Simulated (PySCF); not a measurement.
**C6H8O2Si: a changed input and its effect**

System: C6H8O2Si.
Method of run A: GIAO PBE0/pcSseg-1 NMR shielding, non-relativistic, gas phase (PySCF 2.14.0).

The geometry comes from this level: GFN2-xTB. Text and figures count atoms from 1; the logs count them from 0 in places.

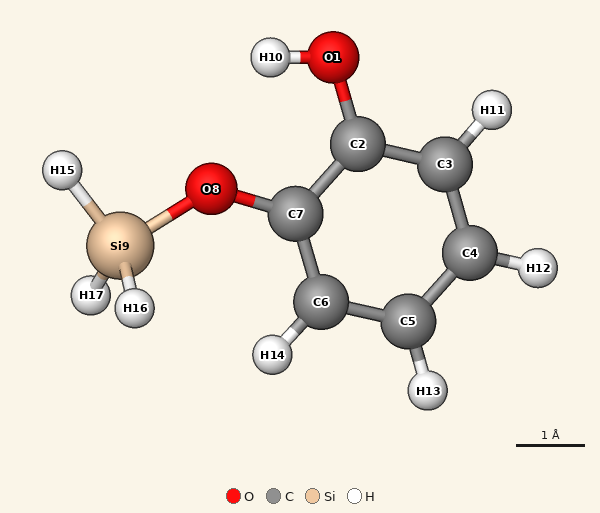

The input geometry (ball-and-stick view, seen at a tilt; atoms are numbered from 1 in the order of the input). Bond lengths as drawn: C–C 1.38 to 1.40 Å, C–H 1.08 Å, C–O 1.36 Å, H–O 0.97 Å, H–Si 1.45 to 1.46 Å and O–Si 1.63 Å.

**The input, run A**
```
{"job": {"kind": "nmr", "xc": "PBE0", "basis": "pcSseg-1", "pop": true}, "charge": 0, "multiplicity": 1}
O     -0.095184     2.536017     0.068548
C     -0.609259     1.288181    -0.078273
C     -1.956756     1.115343    -0.354304
C     -2.476762    -0.158673    -0.501969
C     -1.656783    -1.265409    -0.376333
C     -0.308720    -1.103314    -0.101527
C      0.221163     0.164693     0.048432
O      1.532315     0.410635     0.319299
Si     2.817255    -0.563258     0.544586
H      0.850547     2.443790     0.256077
H     -2.578118     1.991277    -0.448839
H     -3.527089    -0.284290    -0.716018
H     -2.061173    -2.259437    -0.490906
H      0.344035    -1.956988    -0.000919
H      3.816591     0.467756     0.779581
H      3.075687    -1.368217    -0.649550
H      2.605253    -1.446078     1.692207
```

The first line tells a small driver script what to run in PySCF; the rest is the geometry in Å.

Command:
```bash
OMP_NUM_THREADS=1 python <driver script> task.json out
```

Hardware: 1 CPU thread, shared host.

**Output (run A)**
```
coarse grid: 15272 points
cycle   1  E = -672.6095359195  dE =  1.674e+00  |g| = 8.013e-01  |ddm| = 4.122e+00
cycle   2  E = -672.5021014606  dE =  1.074e-01  |g| = 1.122e+00  |ddm| = 1.659e+00
cycle   3  E = -672.7254376025  dE = -2.233e-01  |g| = 1.168e-01  |ddm| = 1.063e+00
cycle   4  E = -672.7281445301  dE = -2.707e-03  |g| = 3.729e-02  |ddm| = 1.314e-01
cycle   5  E = -672.7284632066  dE = -3.187e-04  |g| = 1.034e-02  |ddm| = 4.312e-02
cycle   6  E = -672.7284834294  dE = -2.022e-05  |g| = 5.095e-03  |ddm| = 1.428e-02
cycle   7  E = -672.7284902954  dE = -6.866e-06  |g| = 8.175e-04  |ddm| = 5.733e-03
final grid: 144568 points
cycle   8  E = -672.8008605592  dE = -2.543e-05  |g| = 1.120e-02  |ddm| = 3.974e-02
cycle   9  E = -672.8008280200  dE =  3.254e-05  |g| = 1.737e-02  |ddm| = 2.294e-02
cycle  10  E = -672.8008843614  dE = -5.634e-05  |g| = 1.172e-03  |ddm| = 1.464e-02
cycle  11  E = -672.8008846667  dE = -3.052e-07  |g| = 3.604e-04  |ddm| = 1.589e-03
cycle  12  E = -672.8008846931  dE = -2.645e-08  |g| = 1.447e-04  |ddm| = 4.398e-04
cycle  13  E = -672.8008846985  dE = -5.388e-09  |g| = 2.594e-05  |ddm| = 1.580e-04
cycle  14  E = -672.8008846987  dE = -1.669e-10  |g| = 5.501e-06  |ddm| = 3.234e-05
converged SCF energy = -672.8008846987

GIAO shielding tensors (ppm)
atom      isotropic    diamagn.    paramagn.     s11        s22        s33       span
  0 O      232.399     388.796    -156.397    177.129    224.687    295.381    118.252
  1 C       31.864     253.984    -222.120    -40.261     12.937    122.915    163.176
  2 C       66.548     253.211    -186.662    -19.418     51.254    167.809    187.227
  3 C       58.438     254.465    -196.027    -48.343     46.909    176.749    225.093
  4 C       63.527     253.488    -189.961    -38.623     53.016    176.188    214.812
  5 C       68.972     259.226    -190.253    -19.581     57.898    168.600    188.181
  6 C       38.896     254.906    -216.010    -32.433     33.407    115.714    148.147
  7 O      268.984     400.860    -131.876    190.984    270.226    345.742    154.758
  8 Si     389.174     880.333    -491.159    351.909    352.852    462.762    110.853
  9 H       26.033      33.975      -7.942     14.832     27.919     35.348     20.516
 10 H       24.427      29.610      -5.182     20.626     24.865     27.792      7.165
 11 H       24.454      29.634      -5.180     21.047     25.627     26.688      5.640
 12 H       24.718      30.682      -5.963     21.088     25.900     27.167      6.079
 13 H       24.843      33.980      -9.137     20.800     24.682     29.046      8.245
 14 H       26.618      29.212      -2.593     22.268     25.694     31.893      9.626
 15 H       26.477      29.584      -3.107     23.470     24.497     31.465      7.995
 16 H       26.477      29.584      -3.107     23.473     24.495     31.463      7.989
```

The input of run B differs as follows (lines with − go, lines with + come):
```diff
-"basis": "pcSseg-1"
+"basis": "ANO-RCC-VDZP"
+"scf": {"aux": "def2-universal-jkfit"}
```

Predict how the results change.

The total energy of run B is 28.6 kcal/mol lower, which measures the change of settings and not a stability. The HOMO goes from −6.32 to −6.25 eV. The LUMO goes from −0.10 to −0.02 eV. The dipole moment goes from 2.11 to 1.93 D. Of all shieldings, the largest change is that of Si9, by +64.7 ppm. The SCF takes 11 iterations against 14. The basis functions go from 200 to 170.

**Output (run B)**
```
final grid: 144568 points
cycle   1  E = -672.7201058157  dE =  1.700e+00  |g| = 7.901e-01  |ddm| = 5.846e+00
cycle   2  E = -672.5896891835  dE =  1.304e-01  |g| = 1.151e+00  |ddm| = 1.404e+00
cycle   3  E = -672.8432069124  dE = -2.535e-01  |g| = 1.176e-01  |ddm| = 8.809e-01
cycle   4  E = -672.8460244081  dE = -2.817e-03  |g| = 4.138e-02  |ddm| = 1.464e-01
cycle   5  E = -672.8464119855  dE = -3.876e-04  |g| = 1.436e-02  |ddm| = 5.020e-02
cycle   6  E = -672.8464603488  dE = -4.836e-05  |g| = 5.017e-03  |ddm| = 2.089e-02
cycle   7  E = -672.8464670502  dE = -6.701e-06  |g| = 8.279e-04  |ddm| = 6.301e-03
cycle   8  E = -672.8464672155  dE = -1.653e-07  |g| = 2.773e-04  |ddm| = 1.056e-03
cycle   9  E = -672.8464672339  dE = -1.837e-08  |g| = 8.629e-05  |ddm| = 3.390e-04
cycle  10  E = -672.8464672356  dE = -1.648e-09  |g| = 3.274e-05  |ddm| = 1.232e-04
cycle  11  E = -672.8464672359  dE = -2.981e-10  |g| = 6.913e-06  |ddm| = 4.509e-05
converged SCF energy = -672.8464672359

GIAO shielding tensors (ppm)
atom      isotropic    diamagn.    paramagn.     s11        s22        s33       span
  0 O      244.847     385.880    -141.034    199.970    231.078    303.492    103.522
  1 C       39.665     252.700    -213.035    -29.645     21.266    127.375    157.020
  2 C       74.569     250.538    -175.968     -7.754     57.310    174.152    181.906
  3 C       66.827     249.329    -182.503    -36.895     54.686    182.689    219.584
  4 C       71.329     250.664    -179.335    -28.423     60.760    181.650    210.073
  5 C       76.420     256.455    -180.035     -9.626     64.140    174.745    184.371
  6 C       46.434     255.017    -208.583    -21.561     40.370    120.493    142.054
  7 O      272.484     386.126    -113.642    216.218    261.216    340.019    123.801
  8 Si     453.827     890.300    -436.473    413.454    420.267    527.761    114.307
  9 H       25.511      35.026      -9.515     14.514     26.396     35.623     21.109
 10 H       24.442      30.448      -6.005     21.150     24.574     27.604      6.454
 11 H       24.443      29.614      -5.171     21.299     24.967     27.063      5.764
 12 H       24.683      31.486      -6.803     21.276     25.288     27.484      6.207
 13 H       24.778      36.014     -11.236     21.002     24.328     29.004      8.002
 14 H       26.546      30.177      -3.630     22.358     25.726     31.555      9.197
 15 H       26.323      30.871      -4.547     23.300     24.532     31.137      7.837
 16 H       26.323      30.871      -4.548     23.305     24.528     31.137      7.832
```

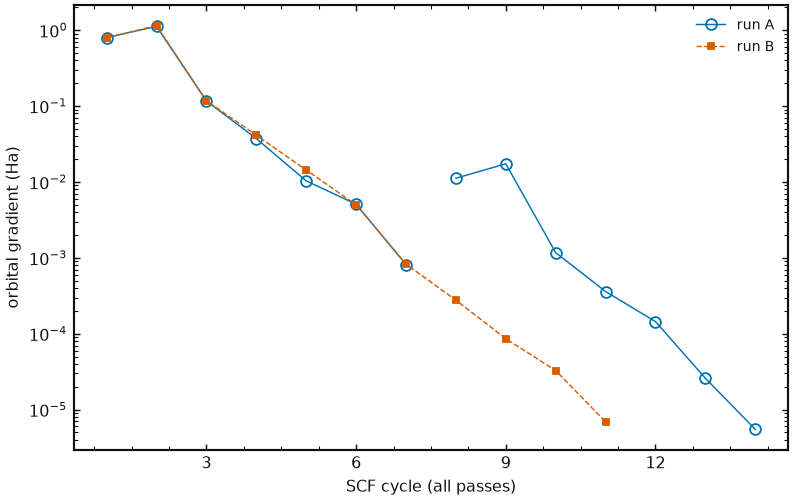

Convergence of the two runs: orbital gradient against the SCF cycle. A break in a curve parts two SCF passes (coarse and final grid). Run A takes 14 cycles in all, and run B takes 11.

**The two runs side by side**

| quantity | run A | run B |
| --- | --- | --- |
| outcome | converged | converged |
| total energy (hartree) | −672.800885 | −672.846467 |
| HOMO (eV) | −6.32 | −6.25 |
| LUMO (eV) | −0.10 | −0.02 |
| dipole moment (D) | 2.11 | 1.93 |
| shielding of O1 (ppm) | 232.4 | 244.8 |
| shielding of C2 (ppm) | 31.9 | 39.7 |
| shielding of C3 (ppm) | 66.5 | 74.6 |
| shielding of C4 (ppm) | 58.4 | 66.8 |
| shielding of C5 (ppm) | 63.5 | 71.3 |
| shielding of C7 (ppm) | 38.9 | 46.4 |
| shielding of Si9 (ppm) | 389.2 | 453.8 |
| SCF iterations | 14 | 11 |
| basis functions | 200 | 170 |
| wall time (shared host) | 32 s | 50 s |

Hardware used for the timed runs behind this: one thread of Intel Xeon Platinum 8488C. The machines were shared with other jobs.
